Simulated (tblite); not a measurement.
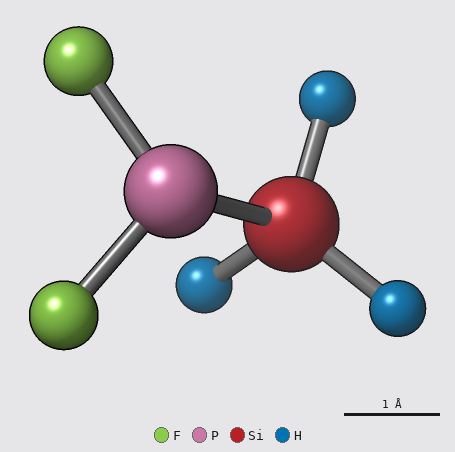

Starting structure of SiPH$_{3}$F$_{2}$. Style: ball-and-stick. Shown from a free direction.

The calculation used GFN2-xTB geometry optimisation, gas phase (tblite).

```xyz
7

F     1.7260    1.5396    0.1395
P     1.1740    0.1059   -0.6563
F     2.1231   -1.1790    0.0244
Si   -0.9433   -0.0914   -0.0413
H    -0.8767   -0.5970    1.3663
H    -1.6900   -1.0352   -0.8537
H    -1.5099    1.2621   -0.0060
```

Q: Where does the relaxation end?

A: The largest move after the best rigid fit is that of F1, 0.40 Å. By element the largest moves are F 0.40 Å, H 0.27 Å, P 0.23 Å, Si 0.09 Å. Among the contacts that change: P2–F3 1.736 → 1.632 Å, F1–P2 1.730 → 1.632 Å, P2–Si4 2.214 → 2.296 Å, Si4–H5 1.497 → 1.462 Å. Bond angles that change, for instance: F3–P2–Si4 110.4° → 95.6°, F1–P2–F3 105.0° → 94.0°, F1–P2–Si4 104.6° → 95.7°. Among other motions, groups turn about P2–Si4 by about 20°. Over 50 geometry steps the energy falls by 66.3 kJ/mol.

Step by step:

```tsv
step	E − E(0), kJ/mol
0	0.00
1	-22.14
2	-44.03
3	-51.96
4	-60.22
5	-61.83
6	-64.03
7	-64.45
8	-64.85
9	-64.93
10	-65.17
12	-65.56
14	-65.68
16	-65.71
18	-65.77
21	-65.80
23	-65.83
25	-65.85
27	-65.86
29	-65.87
31	-65.88
33	-65.88
35	-65.90
37	-65.94
39	-65.97
42	-66.11
44	-66.19
46	-66.23
48	-66.25
50	-66.26
```

Final geometry:

```xyz
7

F     1.7291    1.2316    0.3994
P     1.2167    0.2650   -0.8115
F     1.8580   -1.0855   -0.1570
Si   -0.8948   -0.0581    0.0309
H    -0.8276   -0.4003    1.4511
H    -1.4689   -1.1472   -0.7577
H    -1.6093    1.1995   -0.1824
```

The end point in the same view:

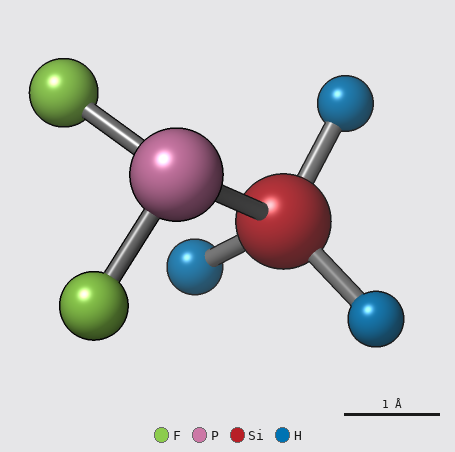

The GFN2-xTB geometry optimisation behind this (7 atoms in its input) took 0.13 s of wall time on one thread of Arm Neoverse V2, with a peak memory of 0.18 GiB. The host was shared with other jobs, which can slow a run.
